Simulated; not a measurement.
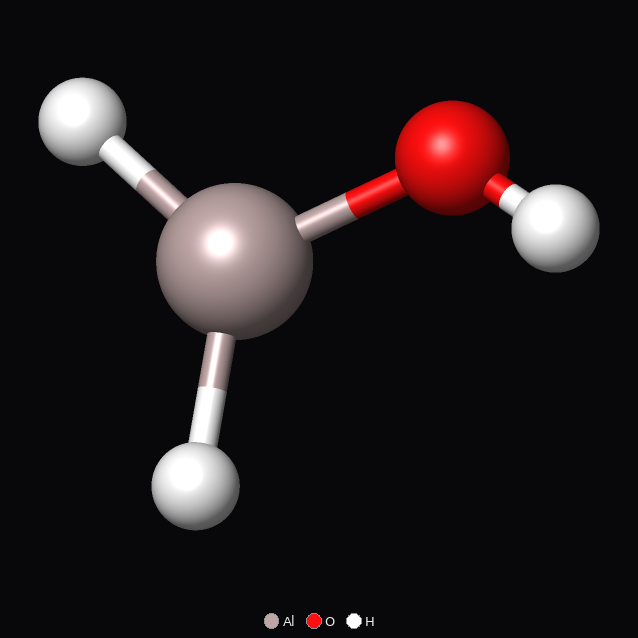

Ball-and-stick drawing of a structure.

Computed geometry: PBE0-D4/def2-TZVP optimisation.

**What is the molecular formula?**

AlH3O, 5 atoms: 1 aluminium, 3 hydrogen and 1 oxygen.

**Give the symmetry (Schoenflies symbol).**

Cs.

**Count the bonded pairs by element.**

2 Al–H, 1 Al–O, 1 O–H. Sticks follow a distance rule.

**How many atoms are distinct by symmetry?**

5: 1 Al, 1 O, 1 H, 1 H, 1 H.

More results for the same structure follow; atom numbers are the same in all pictures, views and colours differ.

### Geometry

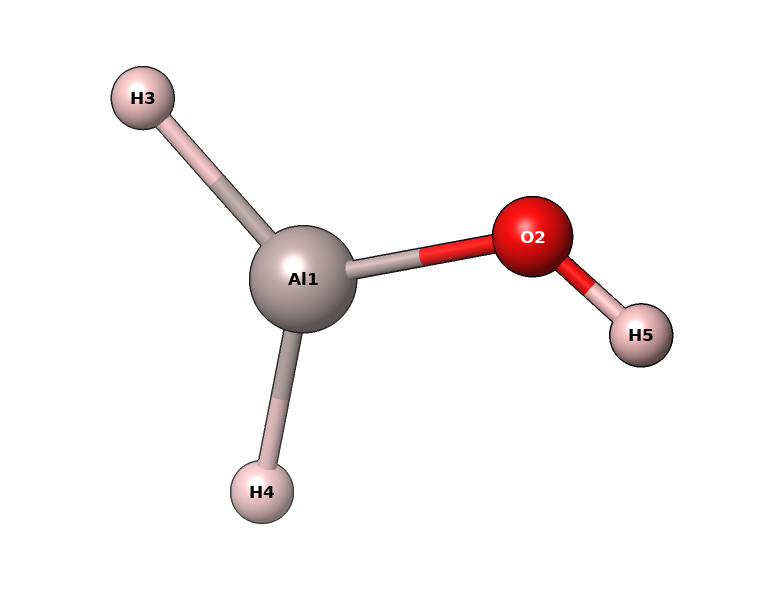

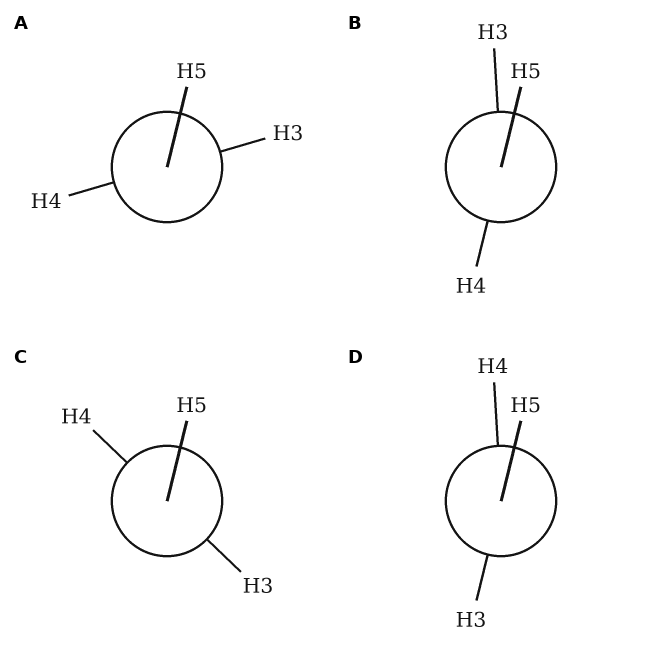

Distant atoms are faded towards the background colour. Bonds that would overlap in a projection are set slightly apart.

**Which Newman projection shows the view along O2–Al1, with O2 in front?**

D. The torsion angle H5–O2–Al1–H3 is 180°, antiperiplanar (anti).

### Electronic properties

Properties computed with RKS PBE0-D4/def2-TZVP.

What does the calculation give?

- dipole moment: 1.27 D
- harmonic zero-point energy: 70.0 kJ/mol

### Charges

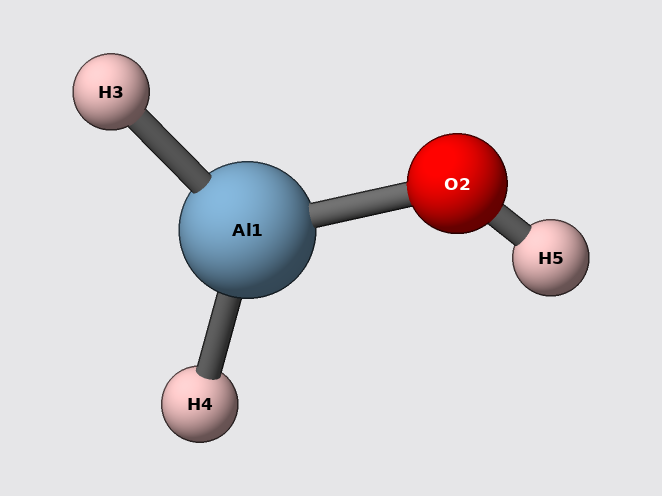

The questions are on Mulliken charges. Level of theory: RKS PBE0-D4/def2-TZVP.

List the Mulliken charges.

| atom | value (e) |
| --- | --- |
| Al1 | 0.45 |
| O2 | −0.55 |
| H3 | −0.10 |
| H4 | −0.11 |
| H5 | 0.32 |

### Vibrations

Harmonic vibrations computed with RKS PBE0-D4/def2-TZVP at a stationary point of the same level.

**How many vibrational modes are there, and where do they lie?**

9 modes: 433, 489, 617, 673, 768, 865, 1928, 1963, 3960 cm⁻¹.

Mulliken values depend strongly on the basis set and can even reverse the polarity of a bond.

Wall time of the runs with 5 atoms in the input: PBE0-D4/def2-TZVP relaxation, 11 s; PBE0-D4/def2-TZVP vibrational analysis, 18 s. They ran on 2 threads (processor not recorded). The times give a sense of scale, and aren't a controlled comparison. The program was a development build.
